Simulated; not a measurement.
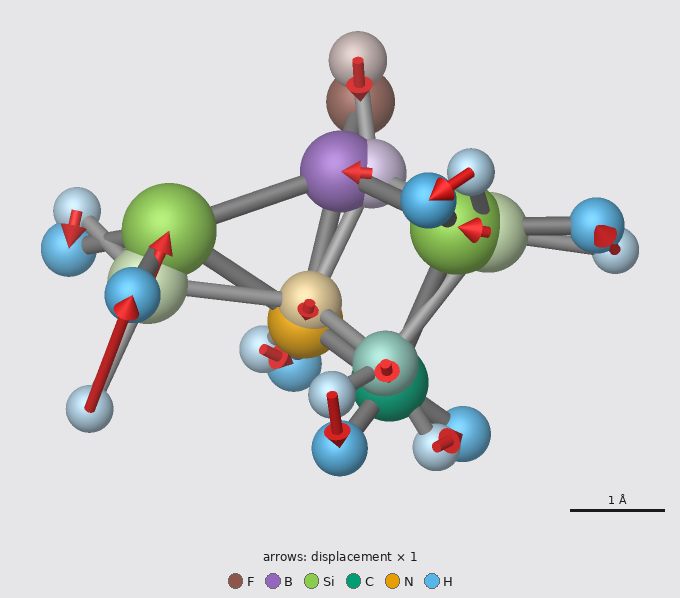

A relaxation of CH₇BFNSi₂. The starting structure is drawn faded, the final one solid; red arrows show the displacements, at their true length. The two geometries are superimposed by the best rigid fit.

The picture is a ball-and-stick view, seen at a tilt.

The run was meant to prepare an end point of a later path (hydrogen shift) calculation, from a guessed geometry; whether the relaxed structure still is that end point isn't judged here.

Computed with RKS PBE0-D4/def2-SVP.

The input:
```yaml
crystal:
  periodic: [false, false, false]
  atoms:
    - { symbol: F, position_ang: [-1.3281, -0.5366, -2.334] }
    - { symbol: B, position_ang: [-0.6605, -0.6033, -1.0989] }
    - { symbol: Si, position_ang: [0.8823, -1.577, -0.4656] }
    - { symbol: C, position_ang: [0.4139, -0.6227, 0.9811] }
    - { symbol: "N", position_ang: [-0.8105, -0.0254, 0.3136] }
    - { symbol: Si, position_ang: [-0.652, 1.7914, 0.2166] }
    - { symbol: H, position_ang: [2.1946, -1.0763, -1.0329] }
    - { symbol: H, position_ang: [0.719, -3.0097, -0.3618] }
    - { symbol: H, position_ang: [1.1221, 0.097, 1.3803] }
    - { symbol: H, position_ang: [0.0083, -1.309, 1.8224] }
    - { symbol: H, position_ang: [-0.6829, 2.3533, 1.5911] }
    - { symbol: H, position_ang: [-1.6823, 0.27383, 0.7953] }
    - { symbol: H, position_ang: [-1.8228, 2.3493, -0.5754] }
basis:
  gaussian: { orbitals: def2-SVP }
hamiltonian:
  xc: pbe0
  dispersion: d4
relax:
  f_tol: 0.02
  max_steps: 50
```

Command:
```bash
dft run input.yaml --threads 2 --pin off --max-ram 3072MiB --backend cpu --events-out ev --progress --plain --runs-dir out
```

Which element moves most?

Hydrogen: up to 1.71 Å, against 0.61 Å for silicon.

What happened in the run?

H11 moves most after the best rigid fit: 1.71 Å. Largest moves by element: H 1.71 Å, Si 0.61 Å, F 0.59 Å, C 0.37 Å, B 0.33 Å, N 0.27 Å. Some distances before and after: B2–Si6 2.732 → 2.016 Å, Si6–H12 1.923 → 2.531 Å, Si3–Si6 3.764 → 3.228 Å, Si3–C4 1.795 → 1.940 Å. Bond angles that change, for instance: B2–N5–Si6 108.5° → 69.2°, Si6–N5–H12 79.1° → 118.0°, F1–B2–N5 138.2° → 118.8°. Among other motions, torsion angles change about N5–Si6 by about 50°. After 15 accepted moves (16 points after the start) the energy has fallen by 312.6 kJ/mol. The largest force component goes from 4.3 to 0.018 eV/Å. The line search rejected the trial step at point 14 of the run, counted from 0.

Time and hardware: the PBE0-D4/def2-SVP relaxation behind this (13 atoms in its input) took 45 s (wall time) on 2 threads of Intel Xeon 6975P-C (Granite Rapids), with a peak memory of 0.33 GiB. The host was shared, and the program was a development build.
